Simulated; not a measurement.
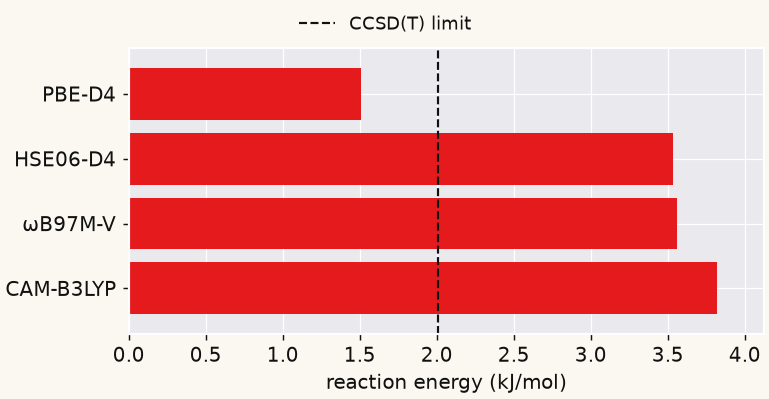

Electronic reaction energy of Si₂HCl₂F₃ (F[Si](F)(F)[SiH](Cl)Cl) + CH₃F₃SSi (CS[Si](F)(F)F) → CH₄Cl₂SSi (CS[SiH](Cl)Cl) + Si₂F₆ (F[Si](F)(F)[Si](F)(F)F) (SMILES in brackets) at several levels (functionals in def2-TZVPP unless a basis is named), isolated molecules at PBE0-D4 triple-zeta geometries, minima by their frequencies, no zero-point or thermal terms. The line is frozen-core CCSD(T) at the basis limit (MP2 extrapolated from triple and quadruple zeta, plus CCSD(T) less MP2 in a smaller set). No dispersion term is added to CAM-B3LYP.

What do zero-point energy and temperature add?

Zero-point change 0.2 kJ/mol; at 298.15 K and 1 bar the CCSD(T) limit plus thermal terms gives an enthalpy of reaction of 2.2 and a free energy of 7.3 kJ/mol (harmonic PBE0-D4 modes, ideal gas).

Give the values.

```csv
level,kJ/mol,less CCSD(T) limit
PBE-D4,1.5,−0.5
HSE06-D4,3.5,1.5
ωB97M-V,3.6,1.6
CAM-B3LYP,3.8,1.8
CCSD(T) limit,2.0,0.0
```

Known limits of this run: one conformer of each flexible molecule.
